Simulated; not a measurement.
# Electron bands of IrCl₃ monolayer

IrCl₃ monolayer; a = 6.065 Å in the plane. The bands below were taken from a PBE calculation by the program (a plane-wave cutoff of 420 eV and 12 × 12 × 1 k-points). Zero is the top of the valence band.

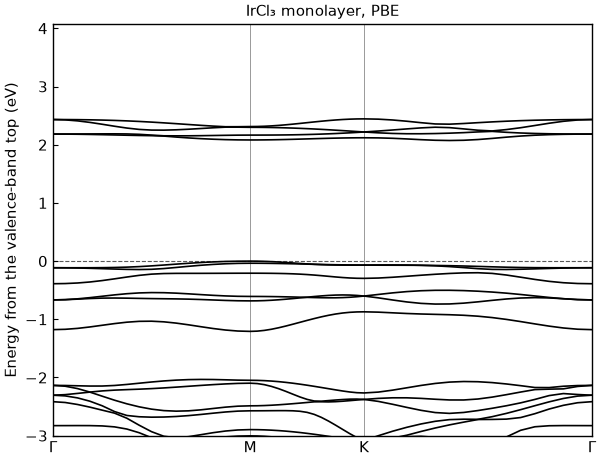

On the lines shown, the highest filled state is at M, the lowest empty one between K and Γ (about 37 % of the way from K). The gap is 2.07 eV, only 9 meV less than the smallest vertical one. Another minimum, at M, lies only 9 meV higher. The uppermost set of filled bands, six in number, spans 1.2 eV on these lines. Gaps from PBE tend to fall short of measured ones, often by a third or more. Spin–orbit coupling is left out.

```
point  highest filled (eV)  lowest empty (eV)  difference (eV)
    Γ                −0.11               2.18             2.30
    M                 0.00               2.08             2.08
    K                −0.07               2.12             2.19
```

Run time: 30 s on 2 threads of Intel Xeon Platinum 8559C (Emerald Rapids), shared host (SCF, bands and DOS, PBE-D3(BJ), IrCl3, 8 atoms, k-mesh 12×12×1, cutoff 420 eV).
